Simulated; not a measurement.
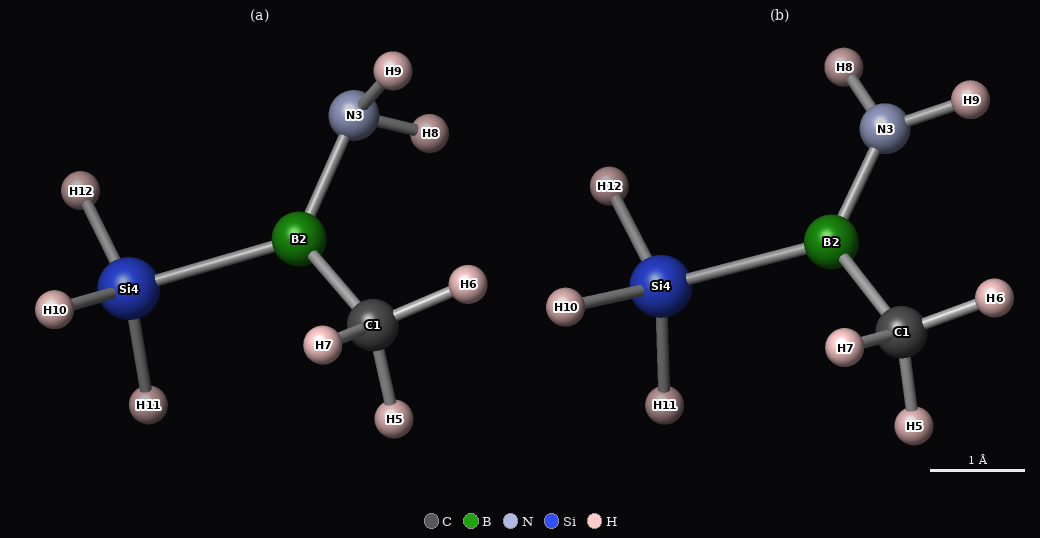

The structure of CH$_{8}$BNSi before (left) and after (right) a relaxation, at one scale.

A ball-and-stick model, seen at a tilt.

The run was meant to prepare an end point of a later path (inversion) calculation, from a guessed geometry; whether the relaxed structure still is that end point isn't judged here.

Computed with RKS PBE-D4/def2-SVP.

Input file:
```yaml
crystal:
  periodic: [false, false, false]
  atoms:
    - { symbol: C, position_ang: [-1.05, 1.1964, -0.2349] }
    - { symbol: B, position_ang: [-0.1893, 0.0533, 0.2832] }
    - { symbol: "N", position_ang: [-0.3529, -0.422, 1.7082] }
    - { symbol: Si, position_ang: [1.1766, -0.7669, -0.9137] }
    - { symbol: H, position_ang: [-1.7098, 0.8762, -1.1169] }
    - { symbol: H, position_ang: [-1.7697, 1.6104, 0.562] }
    - { symbol: H, position_ang: [-0.4297, 2.0841, -0.578] }
    - { symbol: H, position_ang: [-1.28205, -0.82398, 1.79376] }
    - { symbol: H, position_ang: [-0.38356, 0.47033, 2.35672] }
    - { symbol: H, position_ang: [2.0623, 0.2371, -1.3533] }
    - { symbol: H, position_ang: [0.385, -1.3535, -2.0419] }
    - { symbol: H, position_ang: [1.8396, -1.8321, -0.1736] }
basis:
  gaussian: { orbitals: def2-SVP }
hamiltonian:
  xc: pbe
  dispersion: d4
relax:
  f_tol: 0.015
  max_steps: 40
```

Run as
```bash
dft run input.yaml --threads 2 --pin off --max-ram 3072MiB --backend cpu --events-out ev --progress --plain --runs-dir out
```

Question: Summarise the run.

Answer: The energy falls by 1.801 eV in 14 geometry steps. The largest force component goes from 2 to 0.013 eV/Å. The largest move after the best rigid fit is that of H8, 1.34 Å. Largest moves by element: H 1.34 Å, N 0.21 Å, C 0.21 Å, B 0.16 Å, Si 0.16 Å. Some distances before and after: B2–N3 1.511 → 1.402 Å, Si4–H10 1.409 → 1.512 Å, N3–H9 1.104 → 1.024 Å, C1–B2 1.522 → 1.583 Å. Among the angles between lasting bonds that change: B2–N3–H8 107.6° → 124.0°, B2–N3–H9 107.6° → 122.8°, H8–N3–H9 104.2° → 113.2°. Cost: 19 s on 2 threads of Intel(R) Xeon(R) Platinum 8488C (Sapphire Rapids) (shared host), peak memory 0.17 GiB.
